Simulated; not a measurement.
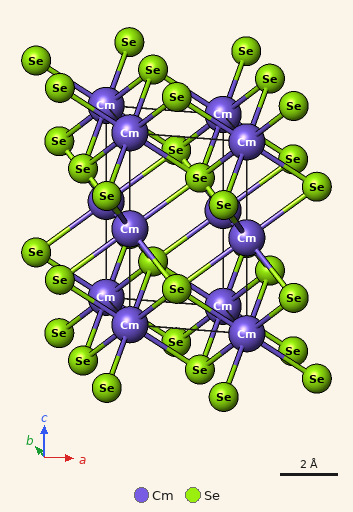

This is the input geometry for a relaxation of a crystal of CmSe (built on the NiAs type) (coarse preliminary run). The picture is a ball-and-stick view of the cell of the calculation, seen slightly off an axis.

Case: volume 29.183 Å^3/atom.

The calculation used DFT PBEsol, scalar-relativistic, plane waves, PAW.

Input file:
```yaml
crystal:
  lattice:
    - [4.3892711415, 0.0, 0.0]
    - [-2.1946355708, 3.8012203126, 0.0]
    - [0.0, 0.0, 6.9964914716]
  atoms:
    - { symbol: Cm, position: [0.0, 0.0, 0.0], spin: 7.22 }
    - { symbol: Cm, position: [0.0, 0.0, 0.5], spin: 7.22 }
    - { symbol: Se, position: [0.3333333333, 0.6666666667, 0.25] }
    - { symbol: Se, position: [0.6666666667, 0.3333333333, 0.75] }
basis:
  ecutwfc: 420
  ecutrho_ratio: 4
kpoints:
  mp_grid: { grid: [6, 6, 4] }
hamiltonian:
  xc: pbesol
scf:
  occupations: { method: gaussian, width: 0.05 }
output:
  forces: true
  stress: true
  eigenvalues: true
  populations: true
magnetization:
  spin_polarized: true
relax:
  f_tol: 0.04
  max_steps: 40
  cell: { stress_tol: 0.4, fix: [volume] }
```

Run as
```bash
dft run input.yaml --threads 4 --pin off --max-ram 4096MiB --backend cpu --events-out ev --progress --plain --runs-dir out
```

Where does the relaxation end?

The atoms keep their places relative to the cell (all moves are under 0.005 Å). The drawn cell changes at constant volume: a = b 4.389 → 4.365 Å (−0.6 %), c 6.996 → 7.075 Å (+1.1 %). The space group stays P6_3/mmc (No. 194). Over 1 accepted move (2 points after the start) the energy falls by 1.2 meV per atom. All forces vanish by symmetry, so only the cell relaxes. The pressure goes from −7.70 to −7.87 GPa. At 1 point the geometry stayed and the basis and grid were re-selected for the new cell (energy shift of less than 0.05 meV per atom at most each time). The run may lie on a higher electronic state than the lowest, so the end point isn't shown to be the ground-state structure. The run took of the order of 50 core-seconds on a shared host.

Final geometry:

```
Cm Se
1.0
     4.36498    0.00000    0.00000
    -2.18249    3.78018    0.00000
     0.00000    0.00000    7.07457
Cm Se
2 2
Direct
  0.00000 0.00000 0.00000
  0.00000 0.00000 0.50000
  0.33333 0.66667 0.25000
  0.66667 0.33333 0.75000
```

The end point in the same view:

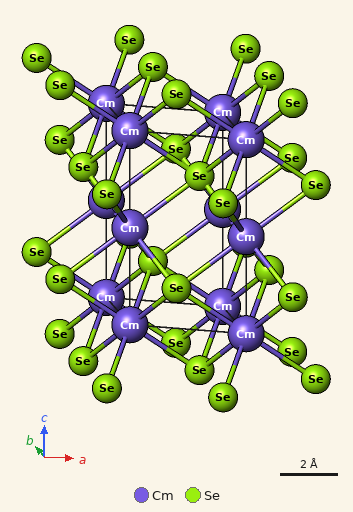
